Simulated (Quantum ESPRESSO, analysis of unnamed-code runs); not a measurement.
# Vibrations at H_C in SiC (F-43m) from displaced atoms (Quantum ESPRESSO)

Aim: the highest vibrational modes at H_C in SiC (F-43m), charge 0, from forces under small displacements. Model: a cell of 32 host atoms with 1 C taken out and 1 H put in.

Calculated with Quantum ESPRESSO 7.5; Quantum ESPRESSO plane-wave DFT, PBE, GBRV 1.5 PBE potentials; relaxation and finite-displacement force constants of a defect supercell.

### 1. Starting point

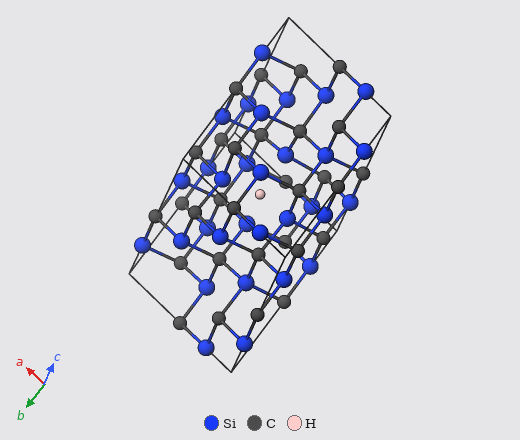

Start, viewed from a free direction; silicon blue, carbon dark grey, hydrogen pink. Some periodic images of atoms are drawn too.

The cell holds 32 atoms: 16 Si, 15 C and 1 H. Cell: a = 7.583 Å, b = 7.583 Å, c = 7.583 Å, α = 109.5°, β = 109.5°, γ = 109.5°. It derives from SiC. Nearest the centre at fractional (0.500, 0.250, 0.500): H26 at 0.06 Å, Si15 at 1.79 Å, Si10 at 1.92 Å, Si6 at 1.97 Å, Si9 at 2.01 Å, C17 at 3.08 Å, C25 at 3.08 Å, C22 at 3.09 Å.

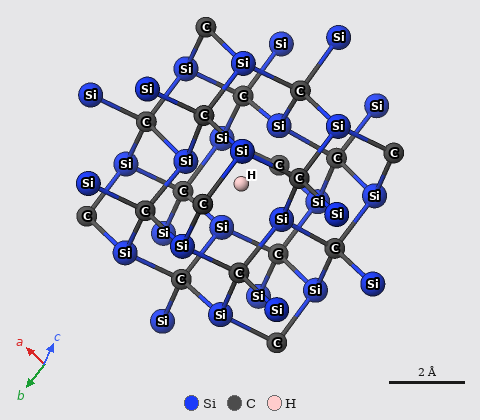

The atoms within 5 Å of the centre.

The host's cell was relaxed beforehand at this level; the supercell's shortest repeat is 7.6 Å, and it is sampled at the zone centre.

### 2. Relaxation

Harmonic modes want a structure without forces; the start is slightly displaced and has no symmetry.

The input, pw.in:

```
&CONTROL
  calculation = 'relax'
  prefix = 'pwscf'
  outdir = './tmp'
  pseudo_dir = './pseudo'
  tprnfor = .true.
  disk_io = 'low'
  nstep = 90
  forc_conv_thr = 0.00047
  etot_conv_thr = 0.0001
/
&SYSTEM
  ibrav = 0
  nat = 32
  ntyp = 3
  ecutwfc = 45
  ecutrho = 360
  nbnd = 71
  occupations = 'smearing'
  smearing = 'fd'
  degauss = 0.00073499
  nspin = 2
  starting_magnetization(1) = 0.125
  starting_magnetization(2) = 0.125
  starting_magnetization(3) = 0.5
  tot_magnetization = 1
  nosym = .true.
/
&ELECTRONS
  conv_thr = 3d-08
  electron_maxstep = 100
  mixing_beta = 0.3
/
&IONS
  ion_dynamics = 'bfgs'
/
ATOMIC_SPECIES
Si    28.0850 si_pbe_v1.uspp.F.UPF
C     12.0110 c_pbe_v1.2.uspp.F.UPF
H      1.0080 h_pbe_v1.4.uspp.F.UPF
CELL_PARAMETERS angstrom
  -4.3782014354    4.3782014354   -4.3782014354
   4.3782014354    4.3782014354    4.3782014354
   4.3782014354   -4.3782014354   -4.3782014354
ATOMIC_POSITIONS crystal
Si     0.0009813677    0.0005138680    0.0004717143
Si     0.0009198568    0.2476955218    0.7501731100
Si     0.0031389975    0.5023988598    0.5009461935
Si     0.0002277563    0.7497762217    0.2483257476
Si     0.2484561876   -0.0014133437    0.7502306873
Si     0.2424061387    0.2444419698    0.5098749364
Si     0.2509459317    0.4945341246    0.2498980957
Si     0.2473641388    0.7474261047   -0.0008674033
Si     0.5199553584   -0.0002584953    0.5228990503
Si     0.4986140719    0.2449705902    0.2444154989
Si     0.5008578279    0.4965604214   -0.0009449371
Si     0.5032006864    0.7504317893    0.7499977687
Si     0.7525147146    0.0014592776    0.2509440156
Si     0.7500799684    0.2499978796   -0.0003006093
Si     0.7390136120    0.4901593530    0.7278686583
Si     0.7512676929    0.7488218416    0.4971452341
C      0.0021210025    0.0023279185    0.2475953651
C     -0.0008602391    0.2480732282   -0.0030423083
C      0.0012837936    0.5008464574    0.7497905565
C      0.0036216667    0.7536072521    0.5023004477
C      0.2489883243   -0.0004456778    0.0001299681
C      0.2493437277    0.2469739353    0.7483023876
C      0.2542290479    0.5035014136    0.5038068572
C      0.2545212456    0.7497469184    0.2520518313
C      0.4976800372   -0.0009600805    0.7470532680
H      0.5003542762    0.2531022198    0.5090617672
C      0.5033430754    0.5021812621    0.2503046277
C      0.5008108801    0.7500837821   -0.0003133306
C      0.7481113038   -0.0022463871    0.4996817824
C      0.7508788528    0.2512377455    0.2481213695
C      0.7517271657    0.5011035994    0.0005408487
C      0.7489913976    0.7517930767    0.7508029736
K_POINTS gamma
```

Started as:

```console
$ OMP_NUM_THREADS=1 mpirun -n 4 pw.x -in pw.in > pw.out
```

What it wrote:

```text
[shortened: banners, details of potentials and solvers, and blank lines are left out]
     gamma-point specific algorithms are used
     bravais-lattice index     =            0
     lattice parameter (alat)  =      14.3303  a.u.
     unit-cell volume          =    2265.3943 (a.u.)^3
     number of atoms/cell      =           32
     number of atomic types    =            3
     number of electrons       =       125.00 (up:  63.00, down:  62.00)
     number of Kohn-Sham states=           71
     kinetic-energy cutoff     =      45.0000  Ry
     charge density cutoff     =     360.0000  Ry
     scf convergence threshold =      3.0E-08
     mixing beta               =       0.3000
     number of iterations used =            8  plain     mixing
     energy convergence thresh.=      1.0E-04
     force convergence thresh. =      4.7E-04
     Exchange-correlation=  SLA  PW   PBX  PBC
                           (   1   4   3   4   0   0   0)
     nstep                     =           90
     crystal axes: (cart. coord. in units of alat)
               a(1) = (  -0.577350   0.577350  -0.577350 )
               a(2) = (   0.577350   0.577350   0.577350 )
               a(3) = (   0.577350  -0.577350  -0.577350 )
     PseudoPot. # 1 for Si read from file:
     si_pbe_v1.uspp.F.UPF
     Pseudo is Ultrasoft + core correction, Zval =  4.0
[...]
PseudoPot. # 2 for C  read from file:
     c_pbe_v1.2.uspp.F.UPF
     Pseudo is Ultrasoft + core correction, Zval =  4.0
     PseudoPot. # 3 for H  read from file:
     h_pbe_v1.4.uspp.F.UPF
     Pseudo is Ultrasoft, Zval =  1.0
     atomic species   valence    mass     pseudopotential
     Si                4.00    28.08500     Si( 1.00)
     C                 4.00    12.01100     C ( 1.00)
     H                 1.00     1.00800     H ( 1.00)
     Starting magnetic structure
     atomic species   magnetization
     Si              0.125
     C               0.125
     H               0.500
     No symmetry found
     site n.     atom                  positions (alat units)
         1        Si     tau(   1) = (   0.0000024   0.0005909  -0.0005423  )
         2        Si     tau(   2) = (   0.5755886  -0.2895745  -0.2906367  )
         3        Si     tau(   3) = (   0.5774692   0.0026510  -0.0009736  )
         4        Si     tau(   4) = (   0.5761229   0.2896441   0.2893811  )
[...]
number of k points=     1  Fermi-Dirac smearing, width (Ry)=  0.0007
                       cart. coord. in units 2pi/alat
        k(    1) = (   0.0000000   0.0000000   0.0000000), wk =   1.0000000
     Dense  grid:   130467 G-vectors     FFT dimensions: (  90,  90,  90)
     Smooth grid:    46148 G-vectors     FFT dimensions: (  64,  64,  64)
     Generating pointlists ...
     new r_m :   0.0958 (alat units)  1.3726 (a.u.) for type    1
     new r_m :   0.0960 (alat units)  1.3757 (a.u.) for type    2
     new r_m :   0.0958 (alat units)  1.3726 (a.u.) for type    3
     starting charge     124.9886, renormalised to     125.0000
     Self-consistent Calculation
     iteration #  1     ecut=    45.00 Ry     beta= 0.30
     total energy              =    -326.07875811 Ry
     estimated scf accuracy    <       7.29956242 Ry
     total magnetization       =     1.00 Bohr mag/cell
     absolute magnetization    =     1.18 Bohr mag/cell
     iteration #  2     ecut=    45.00 Ry     beta= 0.30
     total energy              =    -326.55500894 Ry
     estimated scf accuracy    <       1.50348441 Ry
     total magnetization       =     1.00 Bohr mag/cell
[...]
c_bands:  1 eigenvalues not converged
[...]
[... 214 further cycles ...]
[...]
iteration #  6     ecut=    45.00 Ry     beta= 0.30
     total energy              =    -327.13416523 Ry
     estimated scf accuracy    <          5.4E-10 Ry
     total magnetization       =     1.00 Bohr mag/cell
     absolute magnetization    =     1.25 Bohr mag/cell
     iteration #  7     ecut=    45.00 Ry     beta= 0.30
     Magnetic moment per site  (integrated on atomic sphere of radius R)
     atom   1 (R=0.087)  charge=  0.5030  magn=  0.0037
     atom   2 (R=0.087)  charge=  0.5017  magn=  0.0040
     atom   3 (R=0.087)  charge=  0.5019  magn=  0.0040
     atom   4 (R=0.087)  charge=  0.5029  magn=  0.0037
[...]
End of self-consistent calculation
 ------ SPIN UP ------------
          k = 0.0000 0.0000 0.0000 (  5769 PWs)   bands (ev):
    -6.3196  -3.7935  -3.7150  -3.5611  -3.5184  -3.4760  -3.4155  -3.3398
    -3.2604  -3.2413  -3.2042  -3.1857  -1.9609  -1.5548  -1.4455   1.0441
     1.2838   1.2858   1.3846   2.4656   2.4699   2.6702   2.9997   3.0281
     3.1038   3.1371   3.1816   3.4220   3.5083   3.5749   4.1212   4.1806
[...]
------ SPIN DOWN ----------
          k = 0.0000 0.0000 0.0000 (  5769 PWs)   bands (ev):
    -6.2758  -3.7791  -3.6946  -3.5199  -3.4912  -3.4410  -3.3906  -3.2998
    -3.2343  -3.2089  -3.1570  -3.1558  -1.9421  -1.5438  -1.4042   1.0903
     1.3167   1.3249   1.4317   2.4742   2.4848   2.6836   3.0985   3.1113
     3.1414   3.1923   3.2091   3.4868   3.5855   3.6088   4.1327   4.2175
[...]
the spin up/dw Fermi energies are    10.6926   10.4214 ev
!    total energy              =    -327.13416523 Ry
     estimated scf accuracy    <          2.2E-10 Ry
     smearing contrib. (-TS)   =      -0.00000004 Ry
     internal energy E=F+TS    =    -327.13416519 Ry
     The total energy is F=E-TS. E is the sum of the following terms:
     one-electron contribution =      71.33038895 Ry
     hartree contribution      =      42.42046993 Ry
     xc contribution           =    -126.79524984 Ry
     ewald contribution        =    -314.08977423 Ry
     total magnetization       =     1.00 Bohr mag/cell
     absolute magnetization    =     1.25 Bohr mag/cell
     convergence has been achieved in   7 iterations
     Forces acting on atoms (cartesian axes, Ry/au):
     atom    1 type  1   force =    -0.00007179   -0.00000243    0.00008810
     atom    2 type  1   force =    -0.00000009   -0.00017079   -0.00023715
     atom    3 type  1   force =     0.00005746    0.00028351    0.00006478
     atom    4 type  1   force =    -0.00006339   -0.00014347   -0.00004273
[...]
Total force =     0.001425     Total SCF correction =     0.000012
     Energy error            =      3.4E-06 Ry
     Gradient error          =      6.2E-04 Ry/Bohr
     number of scf cycles    =  25
     number of bfgs steps    =  24
     energy             old  =    -327.1341618608 Ry
     energy             new  =    -327.1341652299 Ry
     CASE: energy            _new < energy            _old
     new trust radius        =       0.0052617220 bohr
     new conv_thr            =       0.0000000003 Ry
ATOMIC_POSITIONS (crystal)
Si               0.0019485805        0.0000494541        0.0032103936
Si              -0.0024868481        0.2525108088        0.7512780020
Si              -0.0011527714        0.5010351928        0.5038618167
Si               0.0010346150        0.7520215314        0.2504496436
[...]
Generating pointlists ...
     Self-consistent Calculation
     iteration #  1     ecut=    45.00 Ry     beta= 0.30
     total energy              =    -327.13416850 Ry
     estimated scf accuracy    <       0.00000205 Ry
     total magnetization       =     1.00 Bohr mag/cell
     absolute magnetization    =     1.25 Bohr mag/cell
     iteration #  2     ecut=    45.00 Ry     beta= 0.30
     total energy              =    -327.13416849 Ry
     estimated scf accuracy    <       0.00000059 Ry
     total magnetization       =     1.00 Bohr mag/cell
[...]
iteration #  6     ecut=    45.00 Ry     beta= 0.30
     total energy              =    -327.13416856 Ry
     estimated scf accuracy    <          5.7E-10 Ry
     total magnetization       =     1.00 Bohr mag/cell
     absolute magnetization    =     1.25 Bohr mag/cell
     iteration #  7     ecut=    45.00 Ry     beta= 0.30
     Magnetic moment per site  (integrated on atomic sphere of radius R)
     atom   1 (R=0.087)  charge=  0.5030  magn=  0.0037
     atom   2 (R=0.087)  charge=  0.5017  magn=  0.0040
     atom   3 (R=0.087)  charge=  0.5019  magn=  0.0040
     atom   4 (R=0.087)  charge=  0.5029  magn=  0.0037
[...]
End of self-consistent calculation
 ------ SPIN UP ------------
          k = 0.0000 0.0000 0.0000 (  5769 PWs)   bands (ev):
    -6.3195  -3.7934  -3.7147  -3.5614  -3.5183  -3.4764  -3.4155  -3.3399
    -3.2603  -3.2408  -3.2034  -3.1858  -1.9605  -1.5548  -1.4453   1.0438
     1.2838   1.2859   1.3847   2.4657   2.4702   2.6702   2.9996   3.0285
     3.1042   3.1372   3.1816   3.4219   3.5085   3.5747   4.1212   4.1807
[...]
------ SPIN DOWN ----------
          k = 0.0000 0.0000 0.0000 (  5769 PWs)   bands (ev):
    -6.2758  -3.7790  -3.6943  -3.5201  -3.4911  -3.4414  -3.3906  -3.2998
    -3.2341  -3.2085  -3.1567  -3.1555  -1.9417  -1.5439  -1.4040   1.0901
     1.3167   1.3250   1.4318   2.4743   2.4851   2.6836   3.0986   3.1114
     3.1419   3.1923   3.2090   3.4868   3.5856   3.6087   4.1327   4.2176
[...]
the spin up/dw Fermi energies are    10.6926   10.4218 ev
!    total energy              =    -327.13416856 Ry
     estimated scf accuracy    <          2.4E-10 Ry
     smearing contrib. (-TS)   =      -0.00000004 Ry
     internal energy E=F+TS    =    -327.13416853 Ry
     The total energy is F=E-TS. E is the sum of the following terms:
     one-electron contribution =      71.33055624 Ry
     hartree contribution      =      42.42057627 Ry
     xc contribution           =    -126.79499114 Ry
     ewald contribution        =    -314.09030990 Ry
     total magnetization       =     1.00 Bohr mag/cell
     absolute magnetization    =     1.25 Bohr mag/cell
     convergence has been achieved in   7 iterations
     Forces acting on atoms (cartesian axes, Ry/au):
     atom    1 type  1   force =    -0.00005513    0.00001077    0.00023063
     atom    2 type  1   force =    -0.00003494   -0.00016113   -0.00028336
     atom    3 type  1   force =     0.00011837    0.00023768    0.00017197
     atom    4 type  1   force =     0.00002643   -0.00015830   -0.00014249
[...]
Total force =     0.001386     Total SCF correction =     0.000010
     Energy error            =      3.3E-06 Ry
     Gradient error          =      4.5E-04 Ry/Bohr
     bfgs converged in  26 scf cycles and  25 bfgs steps
     (criteria: energy <  1.0E-04 Ry, force <  4.7E-04 Ry/Bohr)
     End of BFGS Geometry Optimization
     Final energy             =    -327.1341685633 Ry
Begin final coordinates
ATOMIC_POSITIONS (crystal)
Si               0.0019485805        0.0000494541        0.0032103936
Si              -0.0024868481        0.2525108088        0.7512780020
Si              -0.0011527714        0.5010351928        0.5038618167
Si               0.0010346150        0.7520215314        0.2504496436
[...]
End final coordinates
   JOB DONE.
```

Elapsed: 4.8 min, on 4 MPI ranks of Arm Neoverse V1, shared host; peak memory 0.87 GiB.

(Part 1 of 2 ends here.)

[Logs are printed without paths, hosts, clocks, repeated set-up lines and the standing remarks that a program may print on its own settings, such as how far it seeks lower states.]

[Hosts, paths, dates, database ids (printed as entryN), source tags and the programs' standing remarks are cut or masked in the printed files.]
